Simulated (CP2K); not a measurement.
# SiH2OF (SMILES O[SiH]F) at UB3LYP/6-31G(d) (spherical functions)

Aim: the energy change on altering one bond length of SiH2OF at UB3LYP/6-31G* (spherical functions), from 2 runs. 

Program for the calculation: CP2K 2026.2.

1 further run of the same task is left out (it didn't finish).

## (1) Starting point

The species is SiH2OF (5 atoms), meant as a doublet with charge 0. As SMILES, `O[SiH]F`. The coordinates come from a PBE0-D4/def2-TZVP relaxation. This is one conformer, not always the lowest.

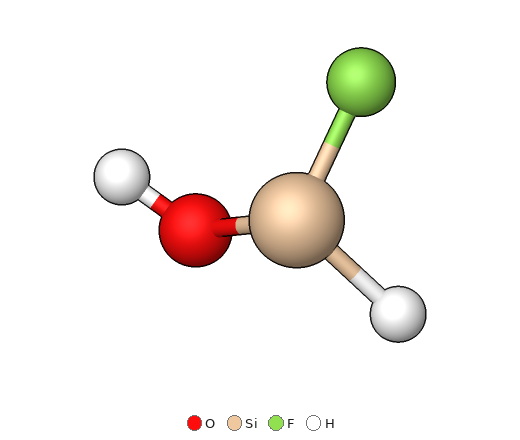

Viewed from a chosen angle; oxygen red, silicon light orange, fluorine green, hydrogen white.

## (2) The energy at UB3LYP/6-31G(d) (spherical functions)

The input, gas.inp:

```
&GLOBAL
    PROJECT_NAME gas
    RUN_TYPE ENERGY
    PRINT_LEVEL MEDIUM
&END GLOBAL
&FORCE_EVAL
    METHOD Quickstep
    &DFT
        BASIS_SET_FILE_NAME ./6_31gs.basis
        POTENTIAL_FILE_NAME POTENTIAL
        MULTIPLICITY 2
        UKS T
        &QS
            METHOD GAPW
            EPS_DEFAULT 1.0E-10
        &END QS
        &MGRID
            CUTOFF 280
            REL_CUTOFF 50
            NGRIDS 4
        &END MGRID
        &POISSON
            PERIODIC NONE
            POISSON_SOLVER MULTIPOLE
        &END POISSON
        &SCF
            SCF_GUESS ATOMIC
            EPS_SCF 1.0E-07
            MAX_SCF 150
            ADDED_MOS 5
            &DIAGONALIZATION
                ALGORITHM STANDARD
            &END DIAGONALIZATION
            &MIXING
                METHOD DIRECT_P_MIXING
                ALPHA 0.4
            &END MIXING
        &END SCF
        &XC
            &XC_FUNCTIONAL
                &HYB_GGA_XC_B3LYP
                &END HYB_GGA_XC_B3LYP
            &END XC_FUNCTIONAL
            &HF
                FRACTION 0.2
                &SCREENING
                    EPS_SCHWARZ 1.0E-10
                &END SCREENING
                &MEMORY
                    MAX_MEMORY 1050
                &END MEMORY
            &END HF
        &END XC
        &PRINT
            &MOMENTS
                PERIODIC F
                REFERENCE COM
                MAX_MOMENT 1
            &END MOMENTS
            &MO ON
                ENERGIES T
                OCCUPATION_NUMBERS T
                NDIGITS 6
                &EACH
                    QS_SCF 0
                &END EACH
                ADD_LAST NUMERIC
            &END MO
            &LOWDIN ON
            &END LOWDIN
            &HIRSHFELD OFF
            &END HIRSHFELD
        &END PRINT
    &END DFT
    &SUBSYS
        &CELL
            ABC 10.3 9.5 7.8
            PERIODIC NONE
        &END CELL
        &COORD
            UNIT bohr
            O     -1.1625595    -1.6716517    -0.5221313
            Si     0.5364932     0.4643057     0.9318240
            F      0.3911733     3.1114341    -0.5349815
            H     -2.9564765    -1.4458295    -0.6387274
            H      3.1913695    -0.4584476     0.7642052
        &END COORD
        &TOPOLOGY
            &CENTER_COORDINATES
            &END CENTER_COORDINATES
        &END TOPOLOGY
        &KIND O
            BASIS_SET 6-31Gs
            POTENTIAL ALL
            LEBEDEV_GRID 194
            RADIAL_GRID 100
        &END KIND
        &KIND Si
            BASIS_SET 6-31Gs
            POTENTIAL ALL
            LEBEDEV_GRID 194
            RADIAL_GRID 100
        &END KIND
        &KIND F
            BASIS_SET 6-31Gs
            POTENTIAL ALL
            LEBEDEV_GRID 194
            RADIAL_GRID 100
        &END KIND
        &KIND H
            BASIS_SET 6-31Gs
            POTENTIAL ALL
            LEBEDEV_GRID 194
            RADIAL_GRID 100
        &END KIND
    &END SUBSYS
&END FORCE_EVAL
```

On the command line:

```sh
$ OMP_NUM_THREADS=1 cp2k.psmp -i gas.inp > gas.out 2>&1
```

The log of the run:

```text
CP2K| version string:                                       CP2K version 2026.2
[...]
 GLOBAL| Method name                                                        CP2K
[...]
 GLOBAL| Run type                                                         ENERGY
[...]
 DFT| Spin unrestricted (spin-polarized) Kohn-Sham calculation               UKS
 DFT| Multiplicity                                                             2
[...]
 DFT| Charge                                                                   0
[...]
 FUNCTIONAL| HYB_GGA_XC_B3LYP:
[...]
 QS| Method:                                                                GAPW
[...]
 QS| Density cutoff [a.u.]:                                                140.0
[...]
 QS| Relative density cutoff [a.u.]:                                        25.0
[...]
                             - Atoms:                                          5
[...]
                             - Spherical basis functions:                     50
[...]
 Number of electrons:                                                         17
[...]
     1 P_Mix/Diag. 0.40E+00    3.2     0.25757976      -466.0417123444 -4.66E+02
[...]
    18 DIIS/Diag.  0.10E-06    1.4     0.00000003      -465.7920137333  6.14E-12
  *** SCF run converged in    18 steps ***
[...]
  Overlap energy of the core charge distribution:               0.00000014542535
  Self energy of the core charge distribution:               -305.95486507513300
  Core Hamiltonian energy:                                   -171.68237336986780
  Hartree energy:                                              75.63900794164388
  Exchange-correlation energy:                                -11.07926324403894
  Hartree-Fock Exchange energy:                                -7.89329928340809
[...]
  Ideal and single determinant S**2 :                    0.750000       0.751443
[...]
                     Mulliken Population Analysis
 #  Atom  Element  Kind  Atomic population (alpha,beta) Net charge  Spin moment
       1     O        1         4.383737     4.298739    -0.682476     0.084998
       2     Si       2         7.015812     6.260500     0.723687     0.755312
       3     F        3         4.719252     4.670336    -0.389588     0.048915
       4     H        4         0.279387     0.285381     0.435232    -0.005995
       5     H        4         0.601812     0.485043    -0.086855     0.116769
 # Total charge and spin       17.000000    16.000000     0.000000     1.000000
[...]
  Dipole moment [Debye]
    X= -0.1322752E+01 Y= -0.4590884E+00 Z=  0.6340802E+00  Total=      1.5370400
 ENERGY| Total FORCE_EVAL ( QS ) energy [hartree]           -465.792013733310398
[...]
```

Run time: 29 s. Hardware: 1 thread of Arm Neoverse V2, shared host; peak memory 0.56 GiB.

## (3) The distorted shape, same level

The input, mol.inp:

```
&GLOBAL
   PROJECT mol
   RUN_TYPE ENERGY
   PRINT_LEVEL MEDIUM
&END GLOBAL
&FORCE_EVAL
   METHOD QS
   &DFT
      BASIS_SET_FILE_NAME ./6_31gs.basis
      POTENTIAL_FILE_NAME POTENTIAL
      MULTIPLICITY 2
      LSD T
      ! Quickstep
      &QS
         METHOD GAPW
         EPS_DEFAULT 1.0E-10
      &END QS
      &MGRID
         CUTOFF 280
         REL_CUTOFF 50
         NGRIDS 4
      &END MGRID
      ! isolated system
      &POISSON
         PERIODIC NONE
         POISSON_SOLVER MULTIPOLE
      &END POISSON
      &SCF
         SCF_GUESS ATOMIC
         EPS_SCF 1.0E-06
         MAX_SCF 50
         &OT
            MINIMIZER DIIS
            PRECONDITIONER FULL_ALL
         &END OT
         &OUTER_SCF
            EPS_SCF 1.0E-06
            MAX_SCF 8
         &END OUTER_SCF
      &END SCF
      ! exchange and correlation
      &XC
         &XC_FUNCTIONAL
            &HYB_GGA_XC_B3LYP
            &END HYB_GGA_XC_B3LYP
         &END XC_FUNCTIONAL
         ! exact exchange
         &HF
            FRACTION 0.2
            &SCREENING
               EPS_SCHWARZ 1.0E-10
            &END SCREENING
            &MEMORY
               MAX_MEMORY 1050
            &END MEMORY
         &END HF
      &END XC
      ! extra output
      &PRINT
         &MOMENTS
            PERIODIC F
            REFERENCE COM
            MAX_MOMENT 1
         &END MOMENTS
         &MO_CUBES
            NLUMO 5
            NHOMO -1
            WRITE_CUBE F
         &END MO_CUBES
         &LOWDIN ON
         &END LOWDIN
         &HIRSHFELD OFF
         &END HIRSHFELD
      &END PRINT
   &END DFT
   &SUBSYS
      &CELL
         ABC 10.3 11.2 8.7
         PERIODIC NONE
      &END CELL
      &COORD
         O     -0.522920    -2.565553     0.655136
         Si     0.376180    -1.435253     1.424536
         F      0.207000     1.646500    -0.283100
         H     -1.472220    -2.446053     0.593436
         H      1.781080    -1.923553     1.335836
      &END COORD
      &TOPOLOGY
         &CENTER_COORDINATES
         &END CENTER_COORDINATES
      &END TOPOLOGY
      &KIND O
         BASIS_SET 6-31Gs
         POTENTIAL ALL
         LEBEDEV_GRID 194
         RADIAL_GRID 100
      &END KIND
      &KIND Si
         BASIS_SET 6-31Gs
         POTENTIAL ALL
         LEBEDEV_GRID 194
         RADIAL_GRID 100
      &END KIND
      &KIND F
         BASIS_SET 6-31Gs
         POTENTIAL ALL
         LEBEDEV_GRID 194
         RADIAL_GRID 100
      &END KIND
      &KIND H
         BASIS_SET 6-31Gs
         POTENTIAL ALL
         LEBEDEV_GRID 194
         RADIAL_GRID 100
      &END KIND
   &END SUBSYS
&END FORCE_EVAL
```

On the command line:

```sh
$ OMP_NUM_THREADS=1 cp2k.psmp -i mol.inp -o mol.out
```

The log of the run:

```text
CP2K| version string:                                       CP2K version 2026.2
[...]
 GLOBAL| Method name                                                        CP2K
[...]
 GLOBAL| Run type                                                         ENERGY
[...]
 DFT| Spin unrestricted (spin-polarized) Kohn-Sham calculation               UKS
 DFT| Multiplicity                                                             2
[...]
 DFT| Charge                                                                   0
[...]
 FUNCTIONAL| HYB_GGA_XC_B3LYP:
[...]
 QS| Method:                                                                GAPW
[...]
 QS| Density cutoff [a.u.]:                                                140.0
[...]
 QS| Relative density cutoff [a.u.]:                                        25.0
[...]
                             - Atoms:                                          5
[...]
                             - Spherical basis functions:                     50
[...]
 Number of electrons:                                                         17
[...]
     1 OT DIIS     0.15E+00    3.5     0.36017227      -429.0215216592 -4.29E+02
[...]
    21 OT DIIS     0.15E+00    1.9     0.00000093      -465.6185993329 -1.74E-05
  *** SCF run converged in    21 steps ***
[...]
  Overlap energy of the core charge distribution:               0.00000011653210
  Self energy of the core charge distribution:               -305.95486507513300
  Core Hamiltonian energy:                                   -172.01032663448859
  Hartree energy:                                              76.10378468049778
  Exchange-correlation energy:                                -10.98658640606948
  Hartree-Fock Exchange energy:                                -7.85796998343235
[...]
                     Mulliken Population Analysis
 #  Atom  Element  Kind  Atomic population (alpha,beta) Net charge  Spin moment
       1     O        1         4.340055     4.316392    -0.656447     0.023662
       2     Si       2         6.829350     6.677734     0.492916     0.151617
       3     F        3         4.989215     4.211712    -0.200927     0.777502
       4     H        4         0.273512     0.274271     0.452217    -0.000759
       5     H        4         0.567868     0.519891    -0.087759     0.047978
 # Total charge and spin       17.000000    16.000000    -0.000000     1.000000
[...]
  Dipole moment [Debye]
    X= -0.1084474E+01 Y= -0.3217609E+01 Z=  0.1430422E+01  Total=      3.6844537
[...]
 HOMO - LUMO gap [eV] :    1.594221
 ENERGY| Total FORCE_EVAL ( QS ) energy [hartree]           -465.618599332911913
[...]
```

Run time: 3.7 min. Hardware: 1 thread of Arm Neoverse V2, shared host; peak memory 0.71 GiB.

## (4) What came out

Level: UB3LYP/6-31G* (spherical functions).

| quantity | value |
| --- | --- |
| first shape: total energy | -465.79201 Eh |
| first shape: dipole moment | 1.54 D |
| first shape: HOMO energy (highest over α and β) | -5.74 eV |
| first shape: LUMO energy (lowest over α and β) | -2.53 eV |
| first shape: ⟨S²⟩ | 0.751 |
| distorted shape: total energy | -465.61860 Eh |
| distorted shape: dipole moment | 3.68 D |
| distorted shape: HOMO energy (highest over α and β) | -6.52 eV |
| distorted shape: LUMO energy (lowest over α and β) | -4.92 eV |
| distorted shape: ⟨S²⟩ | 0.771 |
| energy change with the Si2–F3 bond stretched from 1.603 to 3.527 Å | 4.719 eV |

In words: With the Si2–F3 bond stretched from 1.603 to 3.527 Å the energy rises by 4.72 eV (109 kcal/mol). The first shape isn't relaxed at this level, so the change isn't measured from a minimum.
